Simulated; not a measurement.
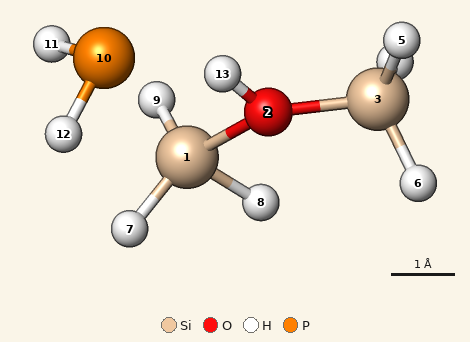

Fig. 1: The starting structure (ball-and-stick view, seen at a tilt; atoms are numbered from 1 in the order of the input).

# Molecular dynamics, with input and output: Si$_{2}$PH$_{9}$O (part 1 of 3)

Si$_{2}$PH$_{9}$O, computed with RKS PBE-D4/cc-pVDZ.

It belongs to a series of runs on one base structure; here: dynamics from the highest image of the converged band. Figures and captions count atoms from 1; the log counts them from 0 in places.

## The input
```yaml
crystal:
  periodic: [false, false, false]
  atoms:
    - { symbol: Si, position_ang: [-0.011473, -0.409614, 0.063814] }
    - { symbol: O, position_ang: [-0.184087, -0.636072, 1.955827] }
    - { symbol: Si, position_ang: [-1.483598, -0.140457, 3.049926] }
    - { symbol: H, position_ang: [-2.805815, -0.511638, 2.441369] }
    - { symbol: H, position_ang: [-1.219074, -0.915463, 4.309102] }
    - { symbol: H, position_ang: [-1.369073, 1.339187, 3.2708] }
    - { symbol: H, position_ang: [1.161592, 0.270781, -0.593561] }
    - { symbol: H, position_ang: [-1.010218, 0.747417, 0.217298] }
    - { symbol: H, position_ang: [-0.765449, -1.384723, -0.801561] }
    - { symbol: P, position_ang: [1.687823, -2.481212, 0.864767] }
    - { symbol: H, position_ang: [1.323277, -2.949391, -0.444538] }
    - { symbol: H, position_ang: [2.761326, -1.632431, 0.42099] }
    - { symbol: H, position_ang: [0.442768, -1.507184, 1.954769] }
basis:
  gaussian: { orbitals: cc-pVDZ }
hamiltonian:
  xc: pbe
  dispersion: d4
md:
  timestep: 0.5
  n_steps: 200
  ensemble: nve
  temperature: 100.0
  initial_velocities: maxwell_boltzmann
  seed: 5407
```

Run on 4 threads of Arm Neoverse V2, 24 GiB of memory available, shared host.

Command:
```bash
dft run input.yaml --threads 4 --pin off --max-ram 5120MiB --backend cpu --events-out ev --progress --plain --runs-dir out
```

## Log
```
Engine: dft, aarch64-unknown-linux-gnu
Functional definition: PBE
  parameter kappa = 0.804
  parameter beta = 0.06672455060314922
  exchange = pbe_x(kappa = kappa, mu = beta*pi^2/3)
  correlation = pbe_c(beta = beta)
1395 factors; their error is unknown
mean field evaluation 1: about -27217.2021 eV, gradient 4.5e1 eV
mean field evaluation 2: about -27203.9520 eV, gradient 9.6e1 eV
mean field evaluation 4: about -27221.2278 eV, gradient 5.6e0 eV
mean field evaluation 8: about -27221.3215 eV, gradient 1.2e-1 eV
mean field evaluation 16: about -27221.3216 eV, gradient 2.4e-5 eV
mean field -27221.32159632 eV, -1000.3651173904 hartree, gradient 2.4e-5 eV, S^2 0.000000; 0 other end points of the search recorded, 0 dependent functions left out
the calculation of the forces begins
reference -27221.32164019 eV, -1000.3651190023 hartree; 30, 30 occupied and 83, 83 virtual orbitals, 1395 factors
md step     0: t =     0.00 fs  T =   100.0 K  F+E_penalty+E_count = -27221.62663730 eV  E_kin = 0.142186 eV  conserved = -27221.48445131 eV  (27 SCF iters)
these checks for a lower state are left out or cut short: starts, cluster_reference, orbital_swaps, neighbouring_geometries, increment
1395 factors; their error is unknown
mean field -27221.32005065 eV, -1000.3650605880 hartree, gradient 4.9e-6 eV, S^2 0.000000; 0 other end points of the search recorded, 0 dependent functions left out
the calculation of the forces begins
reference -27221.32009454 eV, -1000.3650622011 hartree; 30, 30 occupied and 83, 83 virtual orbitals, 1395 factors
md step     1: t =     0.50 fs  T =    98.8 K  F+E_penalty+E_count = -27221.62492885 eV  E_kin = 0.140494 eV  conserved = -27221.48443469 eV  (25 SCF iters)
[... from here on the SCF iterations and repeated set-up lines of each step are left out, up to the last step ...]
md step     2: t =     1.00 fs  T =    95.5 K  F+E_penalty+E_count = -27221.62023330 eV  E_kin = 0.135840 eV  conserved = -27221.48439311 eV  (25 SCF iters)
md step     3: t =     1.50 fs  T =    90.6 K  F+E_penalty+E_count = -27221.61320080 eV  E_kin = 0.128867 eV  conserved = -27221.48433422 eV  (24 SCF iters)
md step     4: t =     2.00 fs  T =    84.7 K  F+E_penalty+E_count = -27221.60475844 eV  E_kin = 0.120491 eV  conserved = -27221.48426751 eV  (24 SCF iters)
md step     5: t =     2.50 fs  T =    78.6 K  F+E_penalty+E_count = -27221.59595795 eV  E_kin = 0.111754 eV  conserved = -27221.48420346 eV  (24 SCF iters)
md step     6: t =     3.00 fs  T =    72.9 K  F+E_penalty+E_count = -27221.58781466 eV  E_kin = 0.103664 eV  conserved = -27221.48415073 eV  (24 SCF iters)
md step     7: t =     3.50 fs  T =    68.3 K  F+E_penalty+E_count = -27221.58116484 eV  E_kin = 0.097048 eV  conserved = -27221.48411659 eV  (24 SCF iters)
md step     8: t =     4.00 fs  T =    65.0 K  F+E_penalty+E_count = -27221.57655273 eV  E_kin = 0.092448 eV  conserved = -27221.48410487 eV  (24 SCF iters)
md step     9: t =     4.50 fs  T =    63.3 K  F+E_penalty+E_count = -27221.57416442 eV  E_kin = 0.090048 eV  conserved = -27221.48411673 eV  (24 SCF iters)
md step    10: t =     5.00 fs  T =    63.1 K  F+E_penalty+E_count = -27221.57381017 eV  E_kin = 0.089660 eV  conserved = -27221.48414993 eV  (24 SCF iters)
md step    11: t =     5.50 fs  T =    63.8 K  F+E_penalty+E_count = -27221.57495995 eV  E_kin = 0.090760 eV  conserved = -27221.48419955 eV  (24 SCF iters)
md step    12: t =     6.00 fs  T =    65.1 K  F+E_penalty+E_count = -27221.57682620 eV  E_kin = 0.092568 eV  conserved = -27221.48425797 eV  (24 SCF iters)
md step    13: t =     6.50 fs  T =    66.2 K  F+E_penalty+E_count = -27221.57848675 eV  E_kin = 0.094171 eV  conserved = -27221.48431550 eV  (24 SCF iters)
md step    14: t =     7.00 fs  T =    66.6 K  F+E_penalty+E_count = -27221.57903540 eV  E_kin = 0.094673 eV  conserved = -27221.48436254 eV  (24 SCF iters)
md step    15: t =     7.50 fs  T =    65.7 K  F+E_penalty+E_count = -27221.57773752 eV  E_kin = 0.093347 eV  conserved = -27221.48439005 eV  (24 SCF iters)
md step    16: t =     8.00 fs  T =    63.1 K  F+E_penalty+E_count = -27221.57417092 eV  E_kin = 0.089779 eV  conserved = -27221.48439178 eV  (24 SCF iters)
md step    17: t =     8.50 fs  T =    59.0 K  F+E_penalty+E_count = -27221.56832325 eV  E_kin = 0.083958 eV  conserved = -27221.48436557 eV  (24 SCF iters)
md step    18: t =     9.00 fs  T =    53.7 K  F+E_penalty+E_count = -27221.56062352 eV  E_kin = 0.076309 eV  conserved = -27221.48431434 eV  (24 SCF iters)
md step    19: t =     9.50 fs  T =    47.6 K  F+E_penalty+E_count = -27221.55189223 eV  E_kin = 0.067646 eV  conserved = -27221.48424645 eV  (24 SCF iters)
md step    20: t =    10.00 fs  T =    41.5 K  F+E_penalty+E_count = -27221.54320904 eV  E_kin = 0.059035 eV  conserved = -27221.48417421 eV  (24 SCF iters)
md step    21: t =    10.50 fs  T =    36.3 K  F+E_penalty+E_count = -27221.53571836 eV  E_kin = 0.051607 eV  conserved = -27221.48411159 eV  (23 SCF iters)
md step    22: t =    11.00 fs  T =    32.6 K  F+E_penalty+E_count = -27221.53040994 eV  E_kin = 0.046339 eV  conserved = -27221.48407111 eV  (28 SCF iters)
md step    23: t =    11.50 fs  T =    30.8 K  F+E_penalty+E_count = -27221.52792305 eV  E_kin = 0.043862 eV  conserved = -27221.48406085 eV  (23 SCF iters)
md step    24: t =    12.00 fs  T =    31.2 K  F+E_penalty+E_count = -27221.52842056 eV  E_kin = 0.044338 eV  conserved = -27221.48408246 eV  (23 SCF iters)
md step    25: t =    12.50 fs  T =    33.4 K  F+E_penalty+E_count = -27221.53156265 eV  E_kin = 0.047432 eV  conserved = -27221.48413106 eV  (24 SCF iters)
md step    26: t =    13.00 fs  T =    36.8 K  F+E_penalty+E_count = -27221.53658391 eV  E_kin = 0.052388 eV  conserved = -27221.48419620 eV  (24 SCF iters)
md step    27: t =    13.50 fs  T =    40.9 K  F+E_penalty+E_count = -27221.54245347 eV  E_kin = 0.058188 eV  conserved = -27221.48426515 eV  (23 SCF iters)
md step    28: t =    14.00 fs  T =    44.8 K  F+E_penalty+E_count = -27221.54807570 eV  E_kin = 0.063750 eV  conserved = -27221.48432536 eV  (24 SCF iters)
md step    29: t =    14.50 fs  T =    47.9 K  F+E_penalty+E_count = -27221.55248797 eV  E_kin = 0.068121 eV  conserved = -27221.48436709 eV  (25 SCF iters)
md step    30: t =    15.00 fs  T =    49.7 K  F+E_penalty+E_count = -27221.55501586 eV  E_kin = 0.070631 eV  conserved = -27221.48438484 eV  (24 SCF iters)
md step    31: t =    15.50 fs  T =    49.9 K  F+E_penalty+E_count = -27221.55536276 eV  E_kin = 0.070985 eV  conserved = -27221.48437775 eV  (24 SCF iters)
md step    32: t =    16.00 fs  T =    48.7 K  F+E_penalty+E_count = -27221.55362693 eV  E_kin = 0.069278 eV  conserved = -27221.48434906 eV  (24 SCF iters)
md step    33: t =    16.50 fs  T =    46.4 K  F+E_penalty+E_count = -27221.55025291 eV  E_kin = 0.065948 eV  conserved = -27221.48430449 eV  (24 SCF iters)
md step    34: t =    17.00 fs  T =    43.4 K  F+E_penalty+E_count = -27221.54593652 eV  E_kin = 0.061684 eV  conserved = -27221.48425253 eV  (24 SCF iters)
md step    35: t =    17.50 fs  T =    40.3 K  F+E_penalty+E_count = -27221.54149794 eV  E_kin = 0.057297 eV  conserved = -27221.48420124 eV  (24 SCF iters)
md step    36: t =    18.00 fs  T =    37.7 K  F+E_penalty+E_count = -27221.53774966 eV  E_kin = 0.053591 eV  conserved = -27221.48415835 eV  (23 SCF iters)
md step    37: t =    18.50 fs  T =    36.0 K  F+E_penalty+E_count = -27221.53537250 eV  E_kin = 0.051242 eV  conserved = -27221.48413008 eV  (23 SCF iters)
md step    38: t =    19.00 fs  T =    35.7 K  F+E_penalty+E_count = -27221.53481609 eV  E_kin = 0.050696 eV  conserved = -27221.48412050 eV  (23 SCF iters)
md step    39: t =    19.50 fs  T =    36.6 K  F+E_penalty+E_count = -27221.53623440 eV  E_kin = 0.052104 eV  conserved = -27221.48413077 eV  (23 SCF iters)
md step    40: t =    20.00 fs  T =    38.9 K  F+E_penalty+E_count = -27221.53946494 eV  E_kin = 0.055305 eV  conserved = -27221.48415945 eV  (23 SCF iters)
md step    41: t =    20.50 fs  T =    42.1 K  F+E_penalty+E_count = -27221.54405354 eV  E_kin = 0.059851 eV  conserved = -27221.48420256 eV  (24 SCF iters)
md step    42: t =    21.00 fs  T =    45.8 K  F+E_penalty+E_count = -27221.54932252 eV  E_kin = 0.065070 eV  conserved = -27221.48425291 eV  (25 SCF iters)
md step    43: t =    21.50 fs  T =    49.4 K  F+E_penalty+E_count = -27221.55447831 eV  E_kin = 0.070176 eV  conserved = -27221.48430273 eV  (25 SCF iters)
md step    44: t =    22.00 fs  T =    52.3 K  F+E_penalty+E_count = -27221.55873898 eV  E_kin = 0.074395 eV  conserved = -27221.48434361 eV  (24 SCF iters)
md step    45: t =    22.50 fs  T =    54.2 K  F+E_penalty+E_count = -27221.56146657 eV  E_kin = 0.077098 eV  conserved = -27221.48436838 eV  (24 SCF iters)
md step    46: t =    23.00 fs  T =    54.8 K  F+E_penalty+E_count = -27221.56227947 eV  E_kin = 0.077907 eV  conserved = -27221.48437245 eV  (27 SCF iters)
md step    47: t =    23.50 fs  T =    54.0 K  F+E_penalty+E_count = -27221.56112342 eV  E_kin = 0.076769 eV  conserved = -27221.48435490 eV  (24 SCF iters)
md step    48: t =    24.00 fs  T =    52.0 K  F+E_penalty+E_count = -27221.55828476 eV  E_kin = 0.073966 eV  conserved = -27221.48431878 eV  (24 SCF iters)
md step    49: t =    24.50 fs  T =    49.3 K  F+E_penalty+E_count = -27221.55434048 eV  E_kin = 0.070070 eV  conserved = -27221.48427088 eV  (24 SCF iters)
md step    50: t =    25.00 fs  T =    46.3 K  F+E_penalty+E_count = -27221.55005194 eV  E_kin = 0.065832 eV  conserved = -27221.48422017 eV  (24 SCF iters)
md step    51: t =    25.50 fs  T =    43.6 K  F+E_penalty+E_count = -27221.54622334 eV  E_kin = 0.062047 eV  conserved = -27221.48417613 eV  (24 SCF iters)
md step    52: t =    26.00 fs  T =    41.8 K  F+E_penalty+E_count = -27221.54355276 eV  E_kin = 0.059406 eV  conserved = -27221.48414666 eV  (24 SCF iters)
md step    53: t =    26.50 fs  T =    41.1 K  F+E_penalty+E_count = -27221.54250722 eV  E_kin = 0.058370 eV  conserved = -27221.48413682 eV  (24 SCF iters)
md step    54: t =    27.00 fs  T =    41.6 K  F+E_penalty+E_count = -27221.54324490 eV  E_kin = 0.059097 eV  conserved = -27221.48414748 eV  (24 SCF iters)
md step    55: t =    27.50 fs  T =    43.2 K  F+E_penalty+E_count = -27221.54560019 eV  E_kin = 0.061425 eV  conserved = -27221.48417565 eV  (24 SCF iters)
md step    56: t =    28.00 fs  T =    45.7 K  F+E_penalty+E_count = -27221.54913007 eV  E_kin = 0.064915 eV  conserved = -27221.48421521 eV  (24 SCF iters)
md step    57: t =    28.50 fs  T =    48.5 K  F+E_penalty+E_count = -27221.55320975 eV  E_kin = 0.068951 eV  conserved = -27221.48425833 eV  (24 SCF iters)
md step    58: t =    29.00 fs  T =    51.2 K  F+E_penalty+E_count = -27221.55715536 eV  E_kin = 0.072858 eV  conserved = -27221.48429710 eV  (24 SCF iters)
md step    59: t =    29.50 fs  T =    53.5 K  F+E_penalty+E_count = -27221.56034860 eV  E_kin = 0.076024 eV  conserved = -27221.48432507 eV  (24 SCF iters)
md step    60: t =    30.00 fs  T =    54.9 K  F+E_penalty+E_count = -27221.56233943 eV  E_kin = 0.078001 eV  conserved = -27221.48433798 eV  (24 SCF iters)
md step    61: t =    30.50 fs  T =    55.3 K  F+E_penalty+E_count = -27221.56291194 eV  E_kin = 0.078577 eV  conserved = -27221.48433505 eV  (24 SCF iters)
md step    62: t =    31.00 fs  T =    54.7 K  F+E_penalty+E_count = -27221.56210294 eV  E_kin = 0.077785 eV  conserved = -27221.48431783 eV  (24 SCF iters)
md step    63: t =    31.50 fs  T =    53.4 K  F+E_penalty+E_count = -27221.56017779 eV  E_kin = 0.075888 eV  conserved = -27221.48428996 eV  (24 SCF iters)
md step    64: t =    32.00 fs  T =    51.6 K  F+E_penalty+E_count = -27221.55757057 eV  E_kin = 0.073314 eV  conserved = -27221.48425678 eV  (24 SCF iters)
md step    65: t =    32.50 fs  T =    49.6 K  F+E_penalty+E_count = -27221.55480061 eV  E_kin = 0.070577 eV  conserved = -27221.48422407 eV  (24 SCF iters)
md step    66: t =    33.00 fs  T =    48.0 K  F+E_penalty+E_count = -27221.55238132 eV  E_kin = 0.068184 eV  conserved = -27221.48419715 eV  (24 SCF iters)
md step    67: t =    33.50 fs  T =    46.8 K  F+E_penalty+E_count = -27221.55073535 eV  E_kin = 0.066555 eV  conserved = -27221.48418021 eV  (24 SCF iters)
md step    68: t =    34.00 fs  T =    46.4 K  F+E_penalty+E_count = -27221.55012856 eV  E_kin = 0.065953 eV  conserved = -27221.48417550 eV  (24 SCF iters)
md step    69: t =    34.50 fs  T =    46.7 K  F+E_penalty+E_count = -27221.55063270 eV  E_kin = 0.066449 eV  conserved = -27221.48418351 eV  (28 SCF iters)
md step    70: t =    35.00 fs  T =    47.8 K  F+E_penalty+E_count = -27221.55212029 eV  E_kin = 0.067918 eV  conserved = -27221.48420240 eV  (24 SCF iters)
md step    71: t =    35.50 fs  T =    49.3 K  F+E_penalty+E_count = -27221.55429261 eV  E_kin = 0.070064 eV  conserved = -27221.48422831 eV  (24 SCF iters)
md step    72: t =    36.00 fs  T =    51.0 K  F+E_penalty+E_count = -27221.55673647 eV  E_kin = 0.072480 eV  conserved = -27221.48425693 eV  (24 SCF iters)
md step    73: t =    36.50 fs  T =    52.5 K  F+E_penalty+E_count = -27221.55899680 eV  E_kin = 0.074713 eV  conserved = -27221.48428346 eV  (24 SCF iters)
md step    74: t =    37.00 fs  T =    53.7 K  F+E_penalty+E_count = -27221.56065503 eV  E_kin = 0.076352 eV  conserved = -27221.48430338 eV  (24 SCF iters)
md step    75: t =    37.50 fs  T =    54.2 K  F+E_penalty+E_count = -27221.56139917 eV  E_kin = 0.077086 eV  conserved = -27221.48431357 eV  (24 SCF iters)
md step    76: t =    38.00 fs  T =    54.0 K  F+E_penalty+E_count = -27221.56107233 eV  E_kin = 0.076760 eV  conserved = -27221.48431273 eV  (24 SCF iters)
md step    77: t =    38.50 fs  T =    53.0 K  F+E_penalty+E_count = -27221.55969263 eV  E_kin = 0.075391 eV  conserved = -27221.48430163 eV  (24 SCF iters)
md step    78: t =    39.00 fs  T =    51.5 K  F+E_penalty+E_count = -27221.55744209 eV  E_kin = 0.073160 eV  conserved = -27221.48428257 eV  (24 SCF iters)
md step    79: t =    39.50 fs  T =    49.5 K  F+E_penalty+E_count = -27221.55462967 eV  E_kin = 0.070371 eV  conserved = -27221.48425889 eV  (24 SCF iters)
md step    80: t =    40.00 fs  T =    47.4 K  F+E_penalty+E_count = -27221.55163706 eV  E_kin = 0.067403 eV  conserved = -27221.48423452 eV  (24 SCF iters)
md step    81: t =    40.50 fs  T =    45.5 K  F+E_penalty+E_count = -27221.54885701 eV  E_kin = 0.064644 eV  conserved = -27221.48421311 eV  (23 SCF iters)
md step    82: t =    41.00 fs  T =    43.9 K  F+E_penalty+E_count = -27221.54663436 eV  E_kin = 0.062437 eV  conserved = -27221.48419772 eV  (24 SCF iters)
md step    83: t =    41.50 fs  T =    42.9 K  F+E_penalty+E_count = -27221.54521676 eV  E_kin = 0.061026 eV  conserved = -27221.48419047 eV  (24 SCF iters)
md step    84: t =    42.00 fs  T =    42.6 K  F+E_penalty+E_count = -27221.54472140 eV  E_kin = 0.060529 eV  conserved = -27221.48419213 eV  (24 SCF iters)
md step    85: t =    42.50 fs  T =    42.8 K  F+E_penalty+E_count = -27221.54512266 eV  E_kin = 0.060921 eV  conserved = -27221.48420189 eV  (24 SCF iters)
md step    86: t =    43.00 fs  T =    43.6 K  F+E_penalty+E_count = -27221.54626454 eV  E_kin = 0.062047 eV  conserved = -27221.48421767 eV  (24 SCF iters)
md step    87: t =    43.50 fs  T =    44.8 K  F+E_penalty+E_count = -27221.54789596 eV  E_kin = 0.063660 eV  conserved = -27221.48423599 eV  (24 SCF iters)
md step    88: t =    44.00 fs  T =    46.0 K  F+E_penalty+E_count = -27221.54972447 eV  E_kin = 0.065471 eV  conserved = -27221.48425311 eV  (24 SCF iters)
md step    89: t =    44.50 fs  T =    47.3 K  F+E_penalty+E_count = -27221.55147506 eV  E_kin = 0.067210 eV  conserved = -27221.48426541 eV  (24 SCF iters)
md step    90: t =    45.00 fs  T =    48.3 K  F+E_penalty+E_count = -27221.55294291 eV  E_kin = 0.068672 eV  conserved = -27221.48427130 eV  (25 SCF iters)
```

Cost: the PBE-D4/cc-pVDZ dynamics run behind this (13 atoms in its input) took 3.7 min on 4 threads of Arm Neoverse V2. The machine was shared, and the program was a development build.
